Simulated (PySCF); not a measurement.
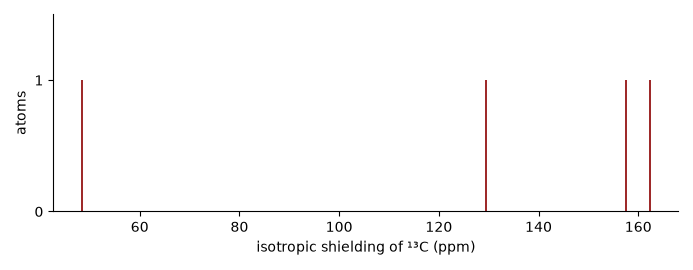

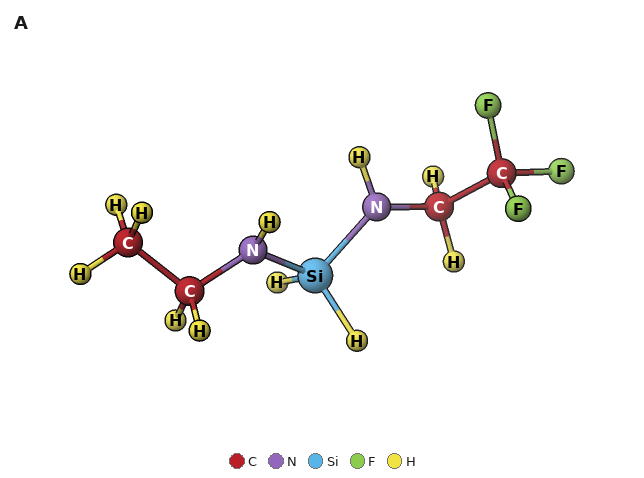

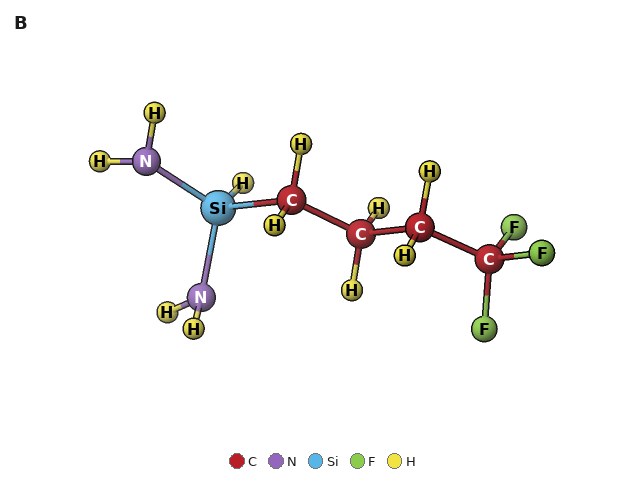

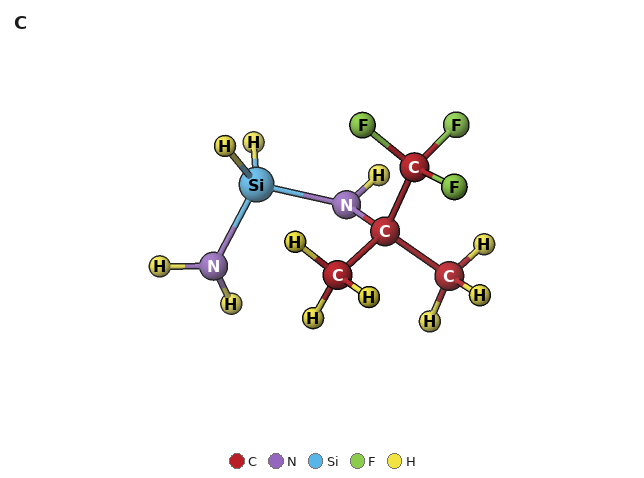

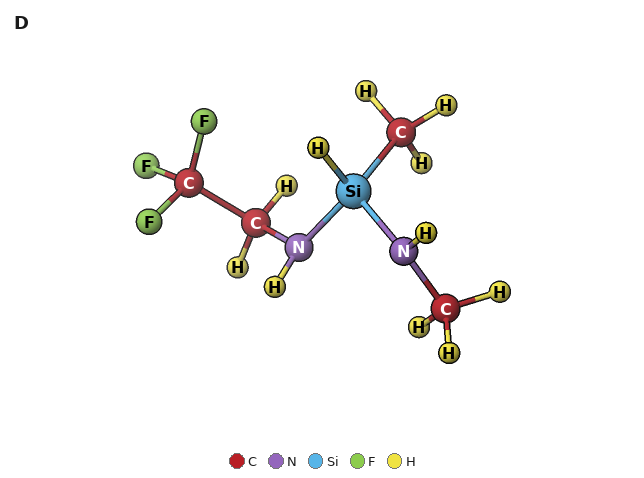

The sticks are computed shieldings of one of the molecules, for one fixed geometry (GFN2-xTB) with near-equal lines merged to their mean. Low shielding means a high chemical shift. Method: GIAO PBE0/pcSseg-1 NMR shielding, non-relativistic, gas phase (PySCF 2.14.0).

> Match the spectrum to a structure.

C, `CC(C)(N[SiH2]N)C(F)(F)F`. Its 4 C atoms give lines at 48.3, 129.5, 157.6, 162.3 ppm.

The geometry is semi-empirical. Around Si such bond lengths and angles can be off by a tenth of an ångström or more and by several degrees, and values that hang on the shape move with them.

Timing: 4 timed runs behind this (PBE0/pcSseg-1 NMR shielding; inputs of 21 atoms) took 46 to 49 s of wall time each, on one thread of Arm Neoverse V2. The hosts were shared with other jobs, which can slow a run.
